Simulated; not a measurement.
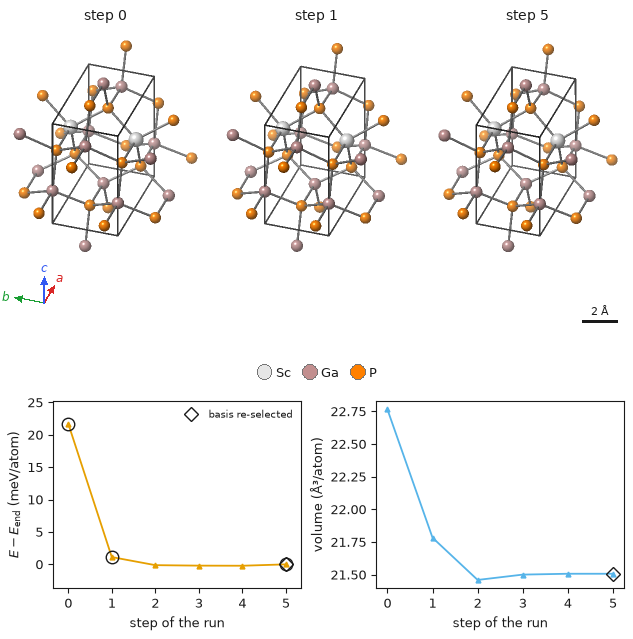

Frames of a relaxation of solid ScGa3P4 (built on the MgZn3S4-6 type type), marked on the history of the run. A ball-and-stick model of the cell of the calculation, seen from a free direction.

All numbers below come from DFT, PBEsol, plane waves, PAW. Set-up: plane-wave cutoff 420 eV; k-point mesh 4 × 6 × 4; occupations fermi dirac; smearing width 0.03 eV; no spin polarisation; cell and atoms relaxed; force threshold 0.01 eV/Å; at most 120 steps.

Q: What happens along the run?

A: The energy falls by 21.7 meV per atom in 4 accepted moves (5 points after the start). Largest force component: 0.55 eV/Å at the start, 0.0047 eV/Å at the end. Pressure: −3.59 GPa at the start and −0.01 GPa at the end. The SCF was repeated once at an unchanged geometry on a basis and grid sized afresh for the cell, which shifted the energy by 0.2 meV per atom at most. The atom that moves furthest relative to the cell is a P atom (0.10 Å along [1 0 3]). By element the largest moves are P 0.10 Å, Ga 0.04 Å, Sc 0.02 Å. The volume changes by −5.5 %, with a 6.552 → 6.433 Å (−1.8 %), b 4.001 → 3.885 Å (−2.9 %), c 6.947 → 6.885 Å (−0.9 %), β 90.0° → 90.4°. Some distances before and after: Ga–P 2.404 → 2.333 Å, Ga–P 2.429 → 2.358 Å, Ga–P 2.441 → 2.382 Å, Ga–P 2.446 → 2.402 Å. Bond angles that change, for instance: Ga–P–Ga 112.1° → 116.2°, P–Sc–P 106.5° → 102.7°, Sc–P–Sc 106.5° → 102.7°. The space group stays Pm (No. 6). The run took 53 s on 4 threads of Arm Neoverse V1, on a shared host, peak memory 0.62 GiB. Energy changes below include the shifts from bases selected anew. From step 0 to 1: a P atom moves most (0.06 Å), volume −4.3 %, energy −20.6 meV per atom. From step 1 to 5: a P atom moves most (0.04 Å), volume −1.3 %, energy −1.1 meV per atom.

| step | E − E(0), meV/atom | largest force component, eV/Å | pressure, GPa | volume, Å³/atom | note |
| --- | --- | --- | --- | --- | --- |
| 0 | 0.00 | 0.5453 | -3.59 | 22.765 |  |
| 1 | -20.60 | 0.1453 | -0.90 | 21.783 |  |
| 2 | -21.85 | 0.0260 | 0.18 | 21.460 |  |
| 3 | -21.92 | 0.0170 | 0.03 | 21.501 |  |
| 4 | -21.94 | 0.0048 | 0.00 | 21.508 |  |
| 5 | -21.73 | 0.0047 | -0.01 | 21.508 | same geometry, new basis |
